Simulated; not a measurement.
BSiH6F: several calculations on one system

### Relaxation

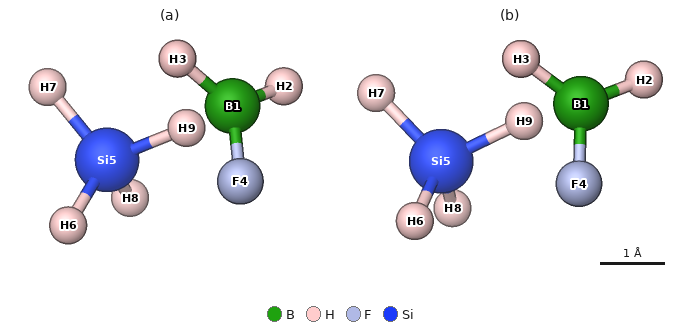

The structure of BSiH6F before (left) and after (right) a relaxation, at one scale.

Style: ball-and-stick. Shown from a free direction.

The run was meant to prepare an end point of a later path (reaction) calculation, from a guessed geometry; whether the relaxed structure still is that end point isn't judged here.

These are results of RKS B3LYP-D4/def2-SVP, not measurements.

Input file:
```yaml
crystal:
  periodic: [false, false, false]
  atoms:
    - { symbol: B, position_ang: [-0.024907, 0.42829, -0.002765] }
    - { symbol: H, position_ang: [0.00321, 0.822235, 1.125016] }
    - { symbol: H, position_ang: [0.967615, 0.188166, -0.64781] }
    - { symbol: F, position_ang: [-1.200655, 0.350533, -0.616595] }
    - { symbol: Si, position_ang: [0.124689, -2.527158, 1.075081] }
    - { symbol: H, position_ang: [-0.644341, -3.008735, -0.103698] }
    - { symbol: H, position_ang: [1.551526, -2.93523, 0.963787] }
    - { symbol: H, position_ang: [-0.472341, -3.056078, 2.332926] }
    - { symbol: H, position_ang: [0.058304, -1.051823, 1.138858] }
basis:
  gaussian: { orbitals: def2-SVP }
hamiltonian:
  xc: b3lyp
  dispersion: d4
relax:
  f_tol: 0.03
  max_steps: 50
```

Command:
```bash
dft run input.yaml --threads 1 --pin off --max-ram 2048MiB --backend cpu --events-out ev --progress --plain --runs-dir out
```

**Summarise the run.**

After 8 accepted moves (9 points after the start) the energy has fallen by 2.51 kcal/mol. The largest force component goes from 0.52 to 0.024 eV/Å. The line search rejected the trial step at point 2 of the run, counted from 0. H2 moves most after the best rigid fit: 0.56 Å. By element the largest moves are H 0.56 Å, B 0.24 Å, Si 0.18 Å, F 0.05 Å. Near-neighbour distances that change, for instance: Si5–H9 1.478 → 1.494 Å, B1–H2 1.195 → 1.207 Å, B1–F4 1.329 → 1.321 Å. Cost: 21 s on 1 thread of Arm Neoverse V2, with other jobs on the host, peak memory 0.14 GiB.

### Relaxation

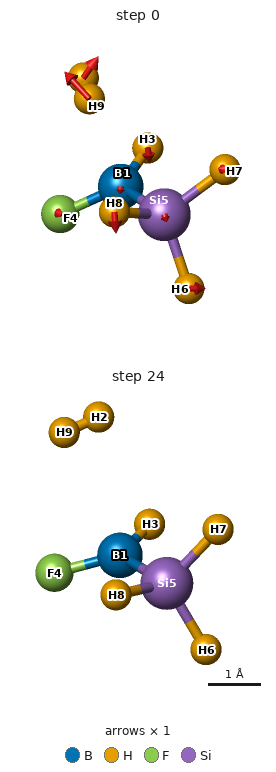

The structure of BSiH6F before (top) and after (bottom) a relaxation, at one scale. The red arrows give the displacements, at their true length.

Style: ball-and-stick. Shown from a free direction.

The run was meant to prepare an end point of a later path (reaction) calculation, from a guessed geometry; whether the relaxed structure still is that end point isn't judged here.

Level of theory: RKS B3LYP-D4/def2-SVP. Set-up: no spin polarisation; force threshold 0.03 eV/Å; at most 50 steps.

Describe what moved and what it gained.

Answer. The largest move after the best rigid fit is that of H9, 0.75 Å. Largest moves by element: H 0.75 Å, F 0.17 Å, Si 0.16 Å, B 0.15 Å. Some distances before and after: B1–Si5 1.979 → 2.041 Å, H2–H9 0.719 → 0.760 Å, B1–H3 1.208 → 1.213 Å, Si5–H6 1.502 → 1.498 Å. Among other motions, groups turn about B1–Si5 by about 25°. The energy falls by 3.26 kcal/mol in 19 accepted moves (24 points after the start). Largest force component: 1.6 eV/Å at the start, 0.03 eV/Å at the end. The line search rejected the trial steps at points 8, 10, 16, 17, 23 of the run, counted from 0. The forces were under the threshold at step 7 (counted from 0), but the run went on from there. Cost: 50 s on 1 thread of Arm Neoverse V2 (shared host), peak memory 0.13 GiB.

Limits of the set-up: the start holds two separate molecules, 2.3 Å apart at their closest, whose relative position is a soft coordinate.

### Path

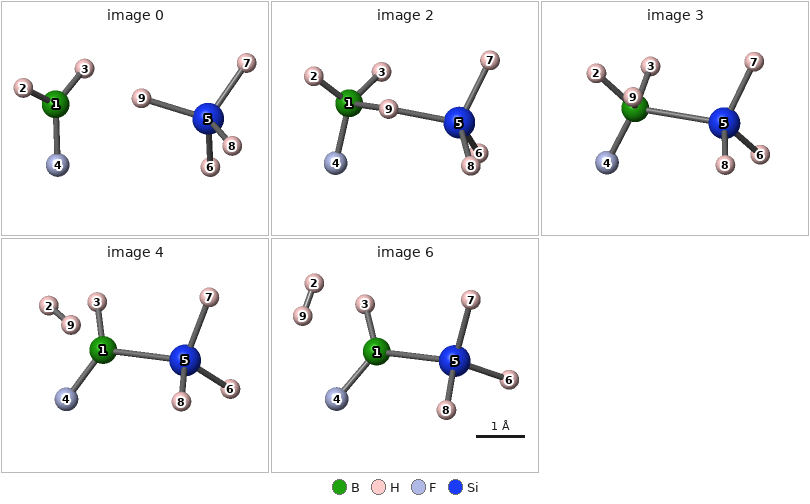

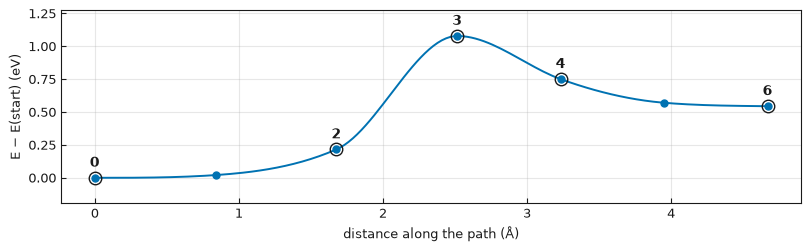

A search for the minimum-energy path of BSiH$_{6}$F, made up at the start of BH2F and SiH$_{4}$ by the nudged elastic band. Images are numbered from 0 (start) to 6 (end). Style: ball-and-stick. Shown at a tilt.

Method: RKS B3LYP-D4/def2-SVP. Settings: 5 movable images; climbing image; force threshold 0.03 eV/Å; iteration limit 60; starting path through a guess of the saddle point.

What happens along the path, and what is the barrier?

Answer. Forward barrier 1.08 eV, backward barrier 0.53 eV, with image 3 at the top; the reaction energy is +0.54 eV. Breaking: B1–H2 (1.21 → 1.32 at the top → 2.89 Å), Si5–H9 (1.49 → 2.05 at the top → 3.55 Å). Forming: B1–Si5 (3.56 → 2.12 at the top → 2.04 Å), H2–H9 (2.62 → 1.07 at the top → 0.76 Å). The band is converged. At the top, the vibrational analysis gives one imaginary mode (923i cm⁻¹), as a transition state must have.

Limits of the set-up: the start holds two separate molecules, 2.5 Å apart at their closest, whose relative position is a soft coordinate.

The run took 3.8 min on 1 thread of Arm Neoverse V2, on a shared host, peak memory 0.16 GiB.
